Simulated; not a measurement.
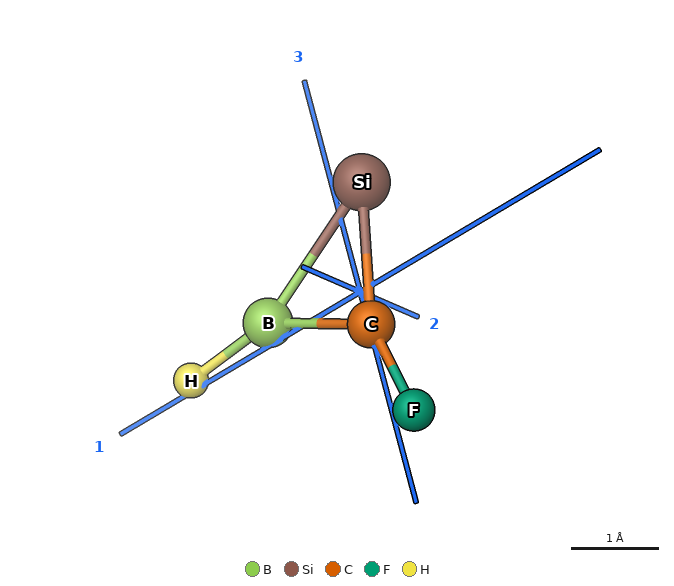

The three principal axes of inertia are drawn and numbered. Depth is shown by fading: the farther an atom, the more it takes the colour of the background. The species is neutral and a spin doublet. Computed geometry: PBE-D4/def2-SVP optimisation. No frequency run is at hand to confirm it as a minimum. Masses are those of the most abundant isotopes; constants are for the rigid equilibrium geometry.

Which line is the a axis (least moment of inertia), which b and which c?

a is line 3, b is line 1, c is line 2; the moments are 31.0, 107, 138 u Å².

Classify the rotor and give the rotational constants (MHz).

An asymmetric top (Cs): A = 16277, B = 4724, C = 3662 MHz. Ray's parameter κ is −0.83, nearer the prolate limit.

Time and hardware: the calculation behind this (5 atoms in its input) took 11 s of wall time on 2 threads of Intel Xeon at 2.6 GHz. The host was shared with other jobs. The program was a development build.
